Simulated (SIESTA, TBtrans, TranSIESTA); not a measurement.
# Transport through V chain with one bond drawn out by 0.3 Å, first of a series, part 2 of 4

How does the conductance change along a series of junctions, the first being V chain with one bond drawn out by 0.3 Å? The current runs along the third cell vector; the first and last atoms are layers of the leads.

SIESTA 5.4.2, TranSIESTA 5.4.2 and TBtrans 5.4.2; PBEsol, numerical atomic orbitals (DZP), PseudoDojo norm-conserving files converted to PSML; Green functions with half-infinite leads (the session's first sound run).

So far. Step 2 (One principal layer of the lead): SIESTA lists orbital radii in bohr. The longest on the lead's atoms, 7.31 bohr, is 3.87 Å, so two such orbitals overlap up to 7.74 Å; the nearest atoms of layers two apart are 11.00 Å apart. The projectors of the pseudopotentials let the Hamiltonian reach a little farther than the overlap. Step 3 (The junction at zero bias, case stretch 0.3 Å): The open region is not held to a fixed charge; it ends 0.022 electron under neutrality, which is small.

### 4. T(E) at 0 V, case stretch 0.3 Å

This step: PBEsol, numerical atomic orbitals (DZP), PseudoDojo norm-conserving files converted to PSML; open system by non-equilibrium Green functions (TBtrans 5.4.2).

T(E) comes from the Green function of the saved Hamiltonian with both leads attached, energy by energy.

Contents of TBT.fdf:

```
TS.Voltage 0 eV
%block TBT.k
  1 0 0 0.0
  0 1 0 0.0
  0 0 1 0.0
%endblock TBT.k
%block TBT.Contour.line
  from -2.0125 eV to 2.0125 eV
  delta 0.025 eV
  method mid-rule
%endblock TBT.Contour.line
TBT.T.Bulk true
TBT.DOS.Gf true
TBT.T.Eig 3
TBT.Elecs.Eta 0.0001 eV
TBT.DOS.A true
TBT.Current.Orb true
%include DEV.fdf
```

Launch:

```sh
$ OMP_NUM_THREADS=1 mpirun -n 4 tbtrans TBT.fdf > s0.tbt0.out
```

The log of the run:

```text
[set-up: chosen lines alone; mixer, timer, moment and ruler lines and repeats of a warning are left out throughout]
                           *  WELCOME TO TBtrans  *
reinit: Reading from file TBT.fdf
reinit: System Label: DEV
tbt: Number of transport k-points = 1
tbt: Electronic temperature (reference)             =  300.0000 K
tbt: No applied bias
tbt:           >> Electrodes <<
tbt: >> Left
tbt:   Chemical shift                               =    0.000000 eV
tbt:   Electronic temperature                       =  300.000000 K
tbt:   Electrode self-energy imaginary Eta          =  0.1000E-03 eV
tbt: >> Right
tbt:   Chemical shift                               =    0.000000 eV
tbt:   Electronic temperature                       =  300.000000 K
tbt:   Electrode self-energy imaginary Eta          =  0.1000E-03 eV
ts:              >> TBtrans contour <<
 Left principal cell is perfect!
 Right principal cell is perfect!
Region (4): [A]-device
  [ 5 -- 8 ]
  [ 1 -- 4 ]
  [ 5 -- 8 ]
  [ 9 -- 12 ]
  [ 5 -- 8 ]
Region (2): [TRI] device region
tbt: [memory] sum of electrode and sparse: 1.140 MB
tbt: Estimated file size of DEV.TBT_UP.nc: 3.450 MB
[...]
Currents (ensure entire Fermi function window):
Left -> Right, V [V] / I [A]:  0.00000     V /  0.00000     A
Left -> Right, V [V] / P [W]:  0.00000     V /  0.00000     W
[...]
tbt: Estimated file size of DEV.TBT_DN.nc: 3.450 MB
[...]
Currents (ensure entire Fermi function window):
Left -> Right, V [V] / I [A]:  0.00000     V /  0.00000     A
Left -> Right, V [V] / P [W]:  0.00000     V /  0.00000     W
```

Elapsed: 7.9 s, on 4 MPI ranks of Arm Neoverse N1, shared host; peak memory 0.17 GiB.

This step gave:

```yaml
transmission_of_spin_up: 3.575
transmission_of_spin_down: 1.250
open_channels_spin_up: 5.996
open_channels_spin_down: 3.998
conductance: 2.420 G₀
thermopower: 1.963 μV/K
```

Each spin. Table of transmission by energy, zero at the Fermi level:

| energy (eV) | up | down |
| --- | --- | --- |
| -2.000 | 1.24 | 0.677 |
| -1.800 | 3.10 | 0.715 |
| -1.600 | 3.86 | 0.776 |
| -1.400 | 3.98 | 0.845 |
| -1.375 | 3.98 | 0.854 |
| -1.200 | 3.89 | 0.912 |
| -1.000 | 3.61 | 0.983 |
| -0.800 | 3.29 | 1.50 |
| -0.600 | 3.86 | 1.15 |
| -0.500 | 4.85 | 1.14 |
| -0.400 | 4.75 | 1.15 |
| -0.200 | 4.15 | 1.17 |
| 0.000 | 3.57 | 1.25 |
| 0.200 | 3.40 | 1.41 |
| 0.400 | 3.48 | 1.72 |
| 0.600 | 3.31 | 2.24 |
| 0.800 | 3.26 | 2.81 |
| 1.000 | 1.31 | 3.13 |
| 1.075 | 1.30 | 3.17 |
| 1.200 | 1.29 | 3.07 |
| 1.400 | 1.27 | 2.45 |
| 1.600 | 1.26 | 1.91 |
| 1.800 | 1.24 | 1.93 |
| 2.000 | 1.20 | 1.98 |

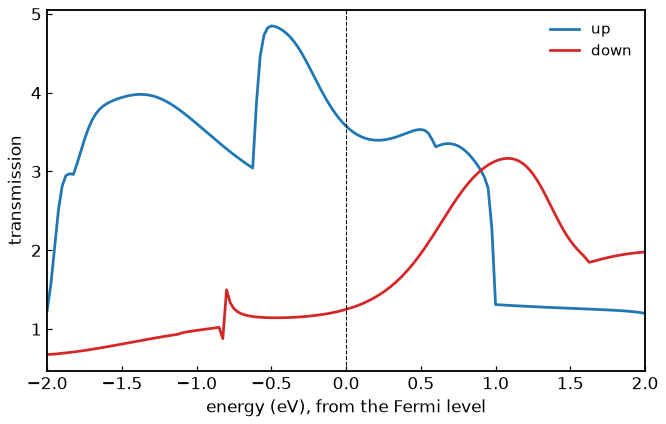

Transmission, plotted against energy.

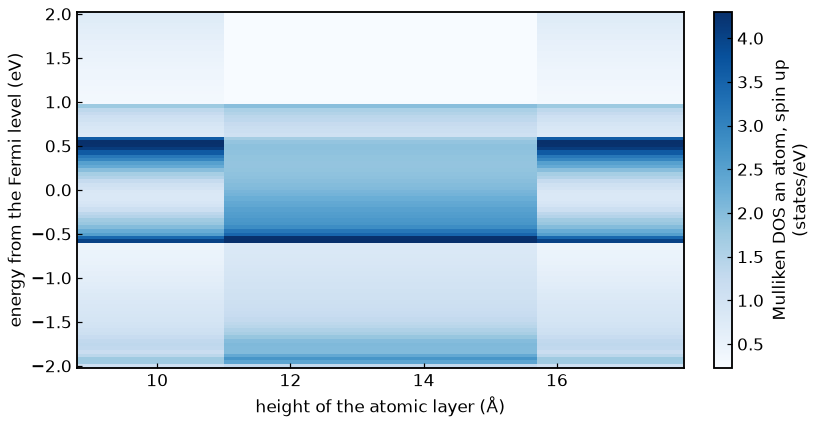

Mulliken DOS an atom, spin up over height of the atomic layer and energy from the Fermi level.

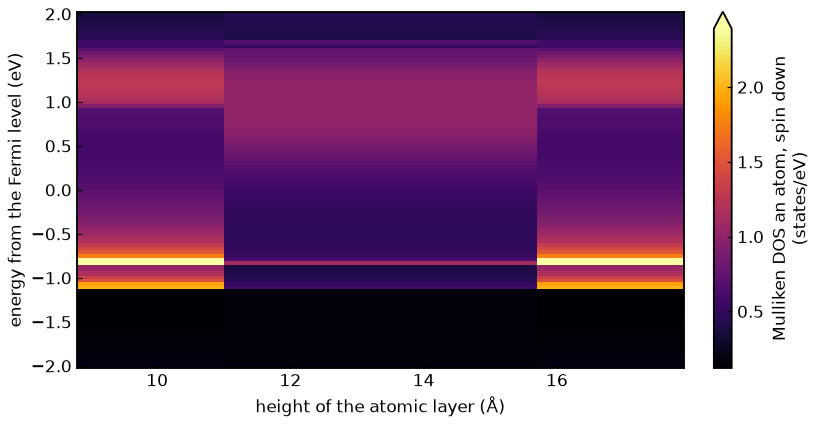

Mulliken DOS an atom, spin down over height of the atomic layer and energy from the Fermi level.

Each spin. Open channels of the lead against energy, zero at the Fermi level:

| energy (eV) | up | down |
| --- | --- | --- |
| -2.000 | 3.00 | 1.000 |
| -1.800 | 4.00 | 1.000 |
| -1.600 | 4.00 | 1.000 |
| -1.400 | 4.00 | 1.000 |
| -1.200 | 4.00 | 1.000 |
| -1.000 | 4.00 | 3.00 |
| -0.800 | 4.00 | 3.99 |
| -0.600 | 5.99 | 4.00 |
| -0.400 | 6.00 | 4.00 |
| -0.200 | 6.00 | 4.00 |
| 0.000 | 6.00 | 4.00 |
| 0.200 | 6.00 | 4.00 |
| 0.400 | 5.99 | 4.00 |
| 0.600 | 4.00 | 4.00 |
| 0.800 | 4.00 | 4.00 |
| 1.000 | 2.00 | 5.99 |
| 1.200 | 2.00 | 5.99 |
| 1.400 | 2.00 | 5.99 |
| 1.600 | 2.00 | 5.99 |
| 1.800 | 2.00 | 4.00 |
| 2.000 | 2.00 | 4.00 |

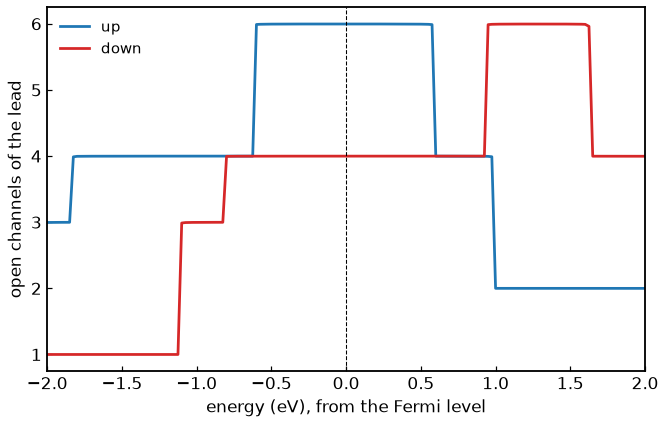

Open channels of the lead against energy.

The density of states has structure finer than the step of the table below, so its rows give means over 0.25 eV, whole bins alone (the curve runs from -2 to 2 eV). Peaks (eV: height): up -1.925: 8.91, -0.575: 17.4, 0.525: 12.6, 0.975: 9.33; down -1.100: 5.07, -0.825: 10.2, 0.725: 4.70, 1.200: 4.56.

Each spin; device region. Table of density of states by energy, zero at the Fermi level; means over each step; values in states/eV:

| energy (eV) | up | down |
| --- | --- | --- |
| -1.75 | 6.39 | 0.660 |
| -1.50 | 4.60 | 0.609 |
| -1.25 | 3.78 | 0.647 |
| -1.00 | 3.17 | 3.64 |
| -0.75 | 2.66 | 4.79 |
| -0.50 | 12.1 | 3.14 |
| -0.25 | 7.57 | 2.70 |
| 0.00 | 6.16 | 2.55 |
| 0.25 | 8.15 | 2.63 |
| 0.50 | 10.4 | 2.93 |
| 0.75 | 4.43 | 3.41 |
| 1.00 | 3.82 | 4.08 |
| 1.25 | 1.25 | 4.46 |
| 1.50 | 1.44 | 3.42 |
| 1.75 | 1.67 | 1.79 |

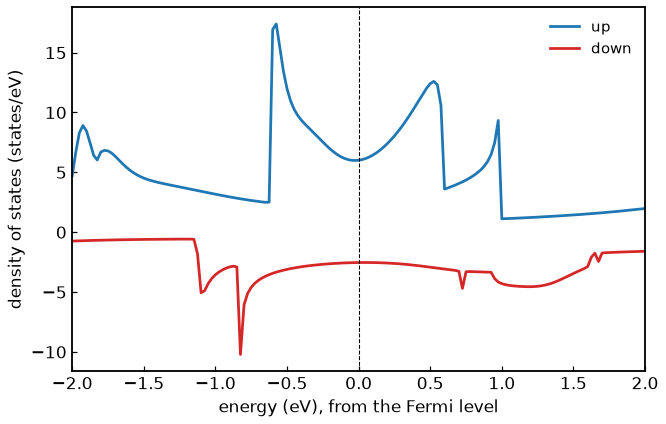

Density of states against energy. Down spins are drawn negative.

Table of eigenchannel transmission by energy, zero at the Fermi level:

| energy (eV) | channel 1 up | channel 2 up | channel 3 up | channel 1 down | channel 2 down | channel 3 down |
| --- | --- | --- | --- | --- | --- | --- |
| -2.000 | 0.959 | 0.139 | 0.139 | 0.677 | 3.3e-12 | 1.5e-13 |
| -1.500 | 0.999 | 0.989 | 0.975 | 0.810 | 3.8e-12 | 2.0e-12 |
| -1.000 | 0.987 | 0.969 | 0.826 | 0.966 | 0.00852 | 0.00852 |
| -0.500 | 0.995 | 0.971 | 0.970 | 0.991 | 0.102 | 0.0258 |
| 0.000 | 0.992 | 0.593 | 0.593 | 0.952 | 0.121 | 0.0885 |
| 0.500 | 0.983 | 0.901 | 0.901 | 0.936 | 0.401 | 0.401 |
| 1.000 | 0.964 | 0.347 | 8.1e-7 | 0.951 | 0.868 | 0.868 |
| 1.500 | 0.943 | 0.321 | 9.6e-11 | 0.976 | 0.786 | 0.180 |
| 2.000 | 0.944 | 0.257 | 7.2e-11 | 0.990 | 0.984 | 0.00240 |

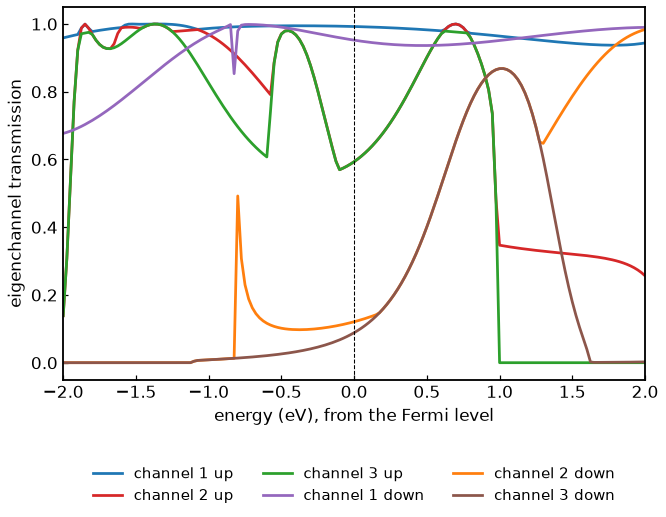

Eigenchannel transmission, plotted against energy.

The conductance is 2.42 G0. The largest eigenchannels at the Fermi level pass 0.99, 0.95, 0.59, 0.59, 0.12 and 0.089; of T(E_F) = 4.83, 1.5 runs in channels that were not listed. By hand: With G0 = 2e²/h = 77.48 µS, G = 2.42 × 77.48 µS = 187 µS, a resistance of 5.33 kΩ. Mott's formula S = −(π²k²T/3e) d ln T/dE has the factor 7.33 µV/K × eV at 300 K; T(−0.05 eV) = 4.906 and T(+0.05 eV) = 4.776 give a slope of -0.267 per eV and S ≈ 1.95 µV/K, against 1.96 from the full integral.

### 5. The junction at zero bias, case stretch 0.7 Å

This step: PBEsol, numerical atomic orbitals (DZP), PseudoDojo norm-conserving files converted to PSML; open system by non-equilibrium Green functions (TranSIESTA 5.4.2).

Changed here: stretch 0.7 Å.

Contents of DEV.fdf:

```
SystemLabel DEV
NumberOfAtoms 12
NumberOfSpecies 1
%block ChemicalSpeciesLabel
  1 23 V
%endblock ChemicalSpeciesLabel
LatticeConstant 1.0 Ang
%block LatticeVectors
  9.000000 0.000000 0.000000
  0.000000 9.000000 0.000000
  0.000000 0.000000 27.100000
%endblock LatticeVectors
AtomicCoordinatesFormat Ang
%block AtomicCoordinatesAndAtomicSpecies
  4.500000 4.500000 1.100000 1
  4.500000 4.500000 3.300000 1
  4.500000 4.500000 5.500000 1
  4.500000 4.500000 7.700000 1
  4.500000 4.500000 9.900000 1
  4.500000 4.500000 12.100000 1
  4.500000 4.500000 15.000000 1
  4.500000 4.500000 17.200000 1
  4.500000 4.500000 19.400000 1
  4.500000 4.500000 21.600000 1
  4.500000 4.500000 23.800000 1
  4.500000 4.500000 26.000000 1
%endblock AtomicCoordinatesAndAtomicSpecies
%block DM.InitSpin
  1 2.00
  2 2.00
  3 2.00
  4 2.00
  5 2.00
  6 2.00
  7 2.00
  8 2.00
  9 2.00
  10 2.00
  11 2.00
  12 2.00
%endblock DM.InitSpin
XC.Functional GGA
XC.Authors PBEsol
PAO.BasisSize DZP
PAO.EnergyShift 0.01 Ry
PAO.SplitNorm 0.15
Mesh.Cutoff 300 Ry
ElectronicTemperature 300 K
Spin polarized
MaxSCFIterations 200
SCF.MustConverge true
SCF.DM.Tolerance 0.002
SCF.H.Tolerance 0.03 eV
TS.SCF.DM.Tolerance 0.0001
TS.SCF.H.Tolerance 2.205e-04 Ry
SCF.Mixer.Method Pulay
SCF.Mixer.Weight 0.05
SCF.Mixer.History 10
WriteMullikenPop 1
%block kgrid.MonkhorstPack
  1 0 0 0.0
  0 1 0 0.0
  0 0 6 0.0
%endblock kgrid.MonkhorstPack
%block TS.Elecs
  Left
  Right
%endblock TS.Elecs
%block TS.Elec.Left
  HS ELEC.TSHS
  DM-init bulk
  chemical-potential Left
  semi-inf-direction -A3
  electrode-position 1
  bulk true
  Eta 0.0001 eV
  Out-of-core true
  tbt.Out-of-core false
%endblock TS.Elec.Left
%block TS.Elec.Right
  HS ELEC.TSHS
  DM-init bulk
  chemical-potential Right
  semi-inf-direction +A3
  electrode-position end -1
  bulk true
  Eta 0.0001 eV
  Out-of-core true
  tbt.Out-of-core false
%endblock TS.Elec.Right
%block TS.ChemPots
  Left
  Right
%endblock TS.ChemPots
%block TS.ChemPot.Left
  mu V/2
  contour.eq
    begin
      C-Left
      T-Left
    end
%endblock TS.ChemPot.Left
%block TS.Contour.C-Left
  part circle
  from -90.0 eV + V/2 to -10 kT + V/2
  points 40
  method g-legendre
%endblock TS.Contour.C-Left
%block TS.Contour.T-Left
  part tail
  from prev to inf
  points 10
  method g-fermi
%endblock TS.Contour.T-Left
%block TS.ChemPot.Right
  mu -V/2
  contour.eq
    begin
      C-Right
      T-Right
    end
%endblock TS.ChemPot.Right
%block TS.Contour.C-Right
  part circle
  from -90.0 eV - V/2 to -10 kT - V/2
  points 40
  method g-legendre
%endblock TS.Contour.C-Right
%block TS.Contour.T-Right
  part tail
  from prev to inf
  points 10
  method g-fermi
%endblock TS.Contour.T-Right
TS.Elecs.Neglect.Principal true
TS.Contours.Eq.Pole 2.5 eV
%block TS.Contours.nEq
  neq
%endblock TS.Contours.nEq
%block TS.Contour.nEq.neq
  part line
  from -|V|/2 - 5 kT to |V|/2 + 5 kT
  delta 0.02 eV
  method mid-rule
%endblock TS.Contour.nEq.neq
SaveElectrostaticPotential true
DM.UseSaveDM true
SolutionMethod transiesta
TS.Voltage 0 eV
TS.SCF.dQ.Converge false
TS.Contours.nEq.Eta 0.005 eV
```

Launch:

```sh
$ OMP_NUM_THREADS=1 mpirun -n 4 siesta DEV.fdf > s1.scf0.out
```

The log of the run:

```text
[...]
initatomlists: Number of atoms, orbitals, and projectors:     12   228   216
siesta: k-grid: Number of k-points = 4
ts: Voltage                                         =    0.0000 Volts
Attempting to read DM, EDM from TSDE file... Failed...
Attempting to read DM from file... Failed...
InitMesh: MESH = 96 x 96 x 288 = 2654208
[...]
iscf     Eharris(eV)        E_KS(eV)     FreeEng(eV)     dDmax    Ef(eV) dHmax(eV)
[...]
ts-scf:   27   -30818.156356   -30818.150647   -30818.150647  0.000323 -3.218021  0.002721
[...]
ts-q:    51.132    50.964     0.941    50.964     0.941 -0.227E-01  0.199E+02
ts-scf:   30   -30818.136223   -30818.134940   -30818.134940  0.000059 -3.218021  0.001600
[...]
SCF Convergence by DM+H criterion
max |DM_out - DM_in|         :     0.0000590834
max |H_out - H_in|      (eV) :     0.0016003880
     Q(TS) - Q(dev)          :    -0.0226876856
SCF cycle converged after 30 iterations
Total charge                  [Q]  :     87.92444     68.05287    155.97731
Excess charge                [dQ]  : -2.26877E-02
siesta:         Total =  -24001.229054
siesta:         Fermi =      -3.218021
dhscf: Vacuum level (max, mean) =   -0.194498   -0.250776 eV
Job completed
```

Run time: 2.2 min. Hardware: 4 MPI ranks; peak memory 1.1 GiB.

Mulliken moment by atom:

| atom | Mulliken moment (μB) |
| --- | --- |
| V1 | 1.64 |
| V2 | 1.64 |
| V3 | 1.62 |
| V4 | 1.52 |
| V5 | 0.30 |
| V6 | 3.21 |
| V7 | 3.21 |
| V8 | 0.30 |
| V9 | 1.52 |
| V10 | 1.62 |
| V11 | 1.64 |
| V12 | 1.64 |

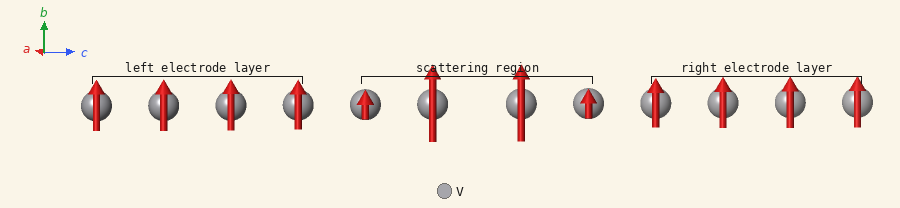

Mulliken moment as arrows, the longest 3.21 μB. Up and down stand for the sign. Arrows give size and sign along the axis of quantisation, drawn up and down the page. Each arrow also spans its atom, so small moments look longer than they are.

The open region is not held to a fixed charge; it ends 0.023 electron under neutrality, which is small. The largest force on an atom between the electrode layers and over 3 Å from them is 1.2 eV/Å, so this geometry lies well off its minimum at this level.

### 6. Transmission at zero bias, case stretch 0.7 Å

This step: PBEsol, numerical atomic orbitals (DZP), PseudoDojo norm-conserving files converted to PSML; open system by non-equilibrium Green functions (TBtrans 5.4.2).

TBT.fdf is that of step 4.

Launch:

```sh
$ OMP_NUM_THREADS=1 mpirun -n 4 tbtrans TBT.fdf > s1.tbt0.out
```

The log of the run:

```text
[set-up: chosen lines alone; mixer, timer, moment and ruler lines and repeats of a warning are left out throughout]
                           *  WELCOME TO TBtrans  *
reinit: Reading from file TBT.fdf
reinit: System Label: DEV
tbt: Number of transport k-points = 1
tbt: Electronic temperature (reference)             =  300.0000 K
tbt: No applied bias
tbt:           >> Electrodes <<
tbt: >> Left
tbt:   Chemical shift                               =    0.000000 eV
tbt:   Electronic temperature                       =  300.000000 K
[...]
Left principal cell is perfect!
 Right principal cell is perfect!
Region (4): [A]-device
  [ 5 -- 8 ]
  [ 1 -- 4 ]
  [ 5 -- 7 ]
  [ 9 -- 12 ]
  [ 6 -- 8 ]
Region (3): [TRI] device region
tbt: [memory] sum of electrode and sparse: 1.085 MB
tbt: Estimated file size of DEV.TBT_UP.nc: 3.003 MB
[...]
Currents (ensure entire Fermi function window):
Left -> Right, V [V] / I [A]:  0.00000     V /  0.00000     A
Left -> Right, V [V] / P [W]:  0.00000     V /  0.00000     W
[...]
tbt: Estimated file size of DEV.TBT_DN.nc: 3.003 MB
[...]
Currents (ensure entire Fermi function window):
Left -> Right, V [V] / I [A]:  0.00000     V /  0.00000     A
Left -> Right, V [V] / P [W]:  0.00000     V /  0.00000     W
```

The job ended after 7.7 s (4 MPI ranks; peak memory 0.18 GiB).

Each spin. Table of transmission by energy, zero at the Fermi level:

| energy (eV) | up | down |
| --- | --- | --- |
| -2.000 | 0.998 | 0.408 |
| -1.800 | 1.16 | 0.483 |
| -1.600 | 2.16 | 0.597 |
| -1.425 | 2.56 | 0.720 |
| -1.400 | 2.56 | 0.738 |
| -1.200 | 2.31 | 0.878 |
| -1.150 | 2.22 | 1.02 |
| -1.000 | 1.98 | 0.975 |
| -0.800 | 1.73 | 1.06 |
| -0.600 | 1.65 | 0.979 |
| -0.450 | 2.14 | 0.944 |
| -0.400 | 2.10 | 0.933 |
| -0.200 | 1.72 | 0.897 |
| 0.000 | 1.59 | 0.878 |
| 0.200 | 1.59 | 0.880 |
| 0.400 | 1.68 | 0.908 |
| 0.600 | 1.90 | 0.977 |
| 0.800 | 2.38 | 1.13 |
| 0.900 | 2.56 | 1.26 |
| 1.000 | 1.02 | 1.40 |
| 1.125 | 1.00 | 1.51 |
| 1.200 | 0.997 | 1.47 |
| 1.400 | 0.980 | 1.22 |
| 1.600 | 0.967 | 1.20 |
| 1.800 | 0.962 | 1.32 |
| 2.000 | 0.968 | 1.46 |

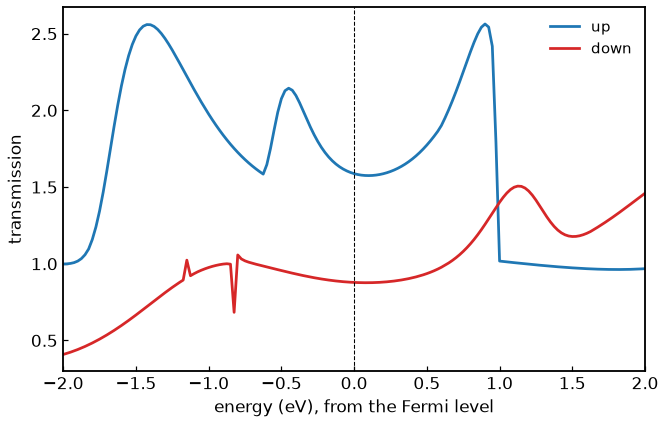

Transmission, plotted against energy.

The conductance is 1.23 G0, 0.51 times that of the case stretch 0.3 Å. The largest eigenchannels at the Fermi level pass 1.00, 0.85, 0.16 and 0.16; of T(E_F) = 2.46, 0.26 runs in channels that were not listed.

### 7. Self-consistent junction, 0 V, case stretch 1.2 Å

This step: PBEsol, numerical atomic orbitals (DZP), PseudoDojo norm-conserving files converted to PSML; open system by non-equilibrium Green functions (TranSIESTA 5.4.2).

Changed here: stretch 1.2 Å.

DEV.fdf: that of step 5 with these lines changed.

```diff
@@ -10,3 +10,3 @@
   0.000000 9.000000 0.000000
-  0.000000 0.000000 27.100000
+  0.000000 0.000000 27.600000
 %endblock LatticeVectors
@@ -20,8 +20,8 @@
   4.500000 4.500000 12.100000 1
-  4.500000 4.500000 15.000000 1
-  4.500000 4.500000 17.200000 1
-  4.500000 4.500000 19.400000 1
-  4.500000 4.500000 21.600000 1
-  4.500000 4.500000 23.800000 1
-  4.500000 4.500000 26.000000 1
+  4.500000 4.500000 15.500000 1
+  4.500000 4.500000 17.700000 1
+  4.500000 4.500000 19.900000 1
+  4.500000 4.500000 22.100000 1
+  4.500000 4.500000 24.300000 1
+  4.500000 4.500000 26.500000 1
 %endblock AtomicCoordinatesAndAtomicSpecies
```

Launch:

```sh
$ OMP_NUM_THREADS=1 mpirun -n 4 siesta DEV.fdf > s2.scf0.out
```

The log of the run:

```text
[...]
initatomlists: Number of atoms, orbitals, and projectors:     12   228   216
siesta: k-grid: Number of k-points = 4
ts: Voltage                                         =    0.0000 Volts
Attempting to read DM, EDM from TSDE file... Failed...
Attempting to read DM from file... Failed...
InitMesh: MESH = 96 x 96 x 288 = 2654208
[...]
iscf     Eharris(eV)        E_KS(eV)     FreeEng(eV)     dDmax    Ef(eV) dHmax(eV)
[...]
ts-scf:   28   -30817.905368   -30817.908158   -30817.908158  0.000361 -3.204246  0.001691
[...]
ts-q:    51.158    50.964     0.929    50.964     0.929 -0.195E-01  0.199E+02
ts-scf:   31   -30817.903698   -30817.903951   -30817.903951  0.000033 -3.204246  0.000893
[...]
SCF Convergence by DM+H criterion
max |DM_out - DM_in|         :     0.0000328147
max |H_out - H_in|      (eV) :     0.0008934163
     Q(TS) - Q(dev)          :    -0.0195089749
SCF cycle converged after 31 iterations
Total charge                  [Q]  :     87.92106     68.05943    155.98049
Excess charge                [dQ]  : -1.95090E-02
siesta:         Total =  -24000.998065
siesta:         Fermi =      -3.204246
dhscf: Vacuum level (max, mean) =   -0.194502   -0.249486 eV
Job completed
```

Elapsed: 2.3 min, on 4 MPI ranks; peak memory 1.1 GiB.

Mulliken moment by atom:

| atom | Mulliken moment (μB) |
| --- | --- |
| V1 | 1.64 |
| V2 | 1.64 |
| V3 | 1.62 |
| V4 | 1.51 |
| V5 | 0.28 |
| V6 | 3.23 |
| V7 | 3.23 |
| V8 | 0.28 |
| V9 | 1.51 |
| V10 | 1.62 |
| V11 | 1.64 |
| V12 | 1.64 |

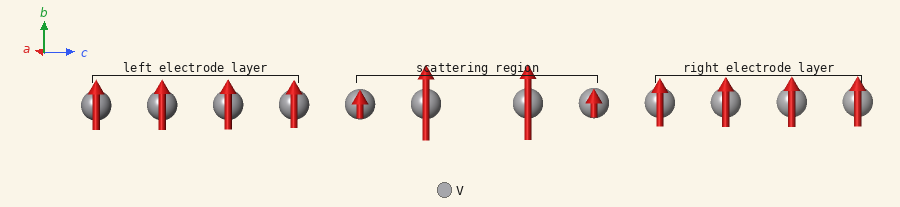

Mulliken moment as arrows, the longest 3.23 μB. Up and down stand for the sign. Arrows give size and sign along the axis of quantisation, drawn up and down the page. Each arrow also spans its atom, so small moments look longer than they are.

The open region is not held to a fixed charge; it ends 0.019 electron under neutrality, which is small.

(Part 2 of 4 ends here.)

[Logs are printed without paths, hosts, clocks, repeated set-up lines and the standing remarks that a program may print on its own settings, such as how far it seeks lower states.]

[Hosts, paths, dates, database ids (printed as entryN), source tags and the programs' standing remarks are cut or masked in the printed files.]

[The hand estimate by Mott's formula is printed only where it lies within 25 % of the full integral.]
